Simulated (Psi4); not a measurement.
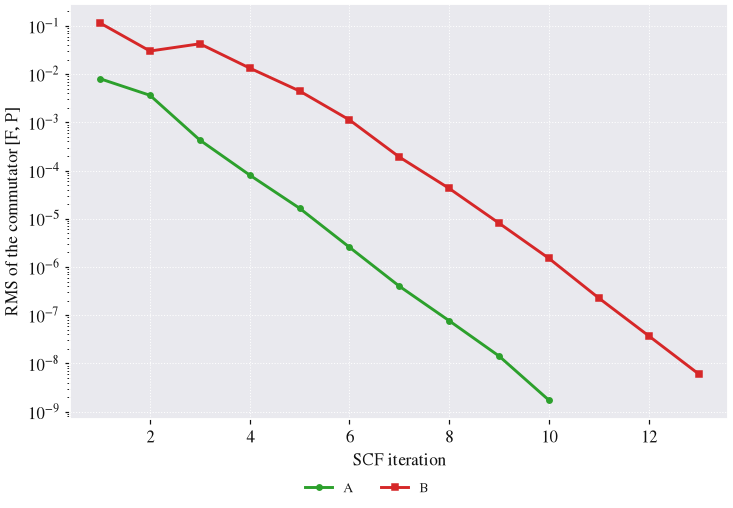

Two SCF runs that differ in one setting.
BeMeH (SMILES [H][Be][CH3]); Psi4 1.11, RHF FNO-QCISD(T), 6-311+G*.

A: usual settings
B: guess set to core

### Which runs converged, and in how many iterations?

Run A converged in 10 iterations. Run B converged in 13 iterations. A core-Hamiltonian guess ignores the electrons' repulsion and starts much further from the solution. Both end at the same energy within 1 meV.
